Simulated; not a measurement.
# MoGe₂N₄ and WGe₂N₄: how the bands change down the column

MoGe₂N₄ and WGe₂N₄ in single layers of one structure, both computed with PBE. They differ in one element alone, Mo and W, which stand in one column of the periodic table. Each panel has its zero at its own valence-band top.

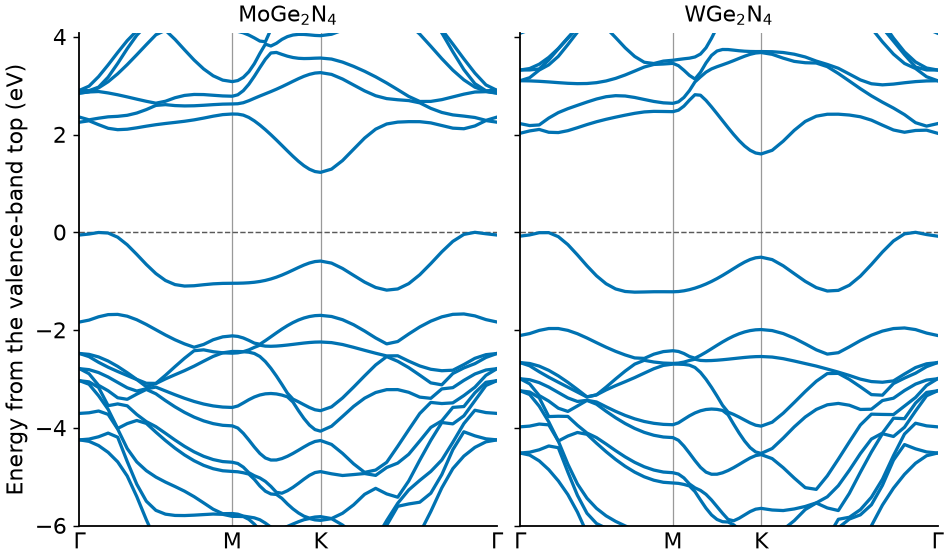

| compound | a (Å) | gap on the path (eV) | kind | valence top | conduction bottom |
| --- | --- | --- | --- | --- | --- |
| MoGe₂N₄ | 3.00 | 1.23 | indirect | between Γ and K (about 12 % of the way from Γ) | K |
| WGe₂N₄ | 3.00 | 1.60 | indirect | between Γ and K (about 12 % of the way from Γ) | K |

From MoGe₂N₄ to WGe₂N₄ the gap rises, from 1.23 to 1.60 eV. Both gaps are indirect on this path. Spin–orbit coupling is left out, which matters most for the heaviest of them.

Measured cost of the runs behind these results (SCF, bands and DOS, PBE-D3(BJ), 7 atoms, k-mesh 18×18×1, cutoff 420 eV), all on 2 threads of Arm Neoverse V2, shared host:

| formula | wall time |
| --- | --- |
| Ge2MoN4 | 28 s |
| Ge2WN4 | 24 s |
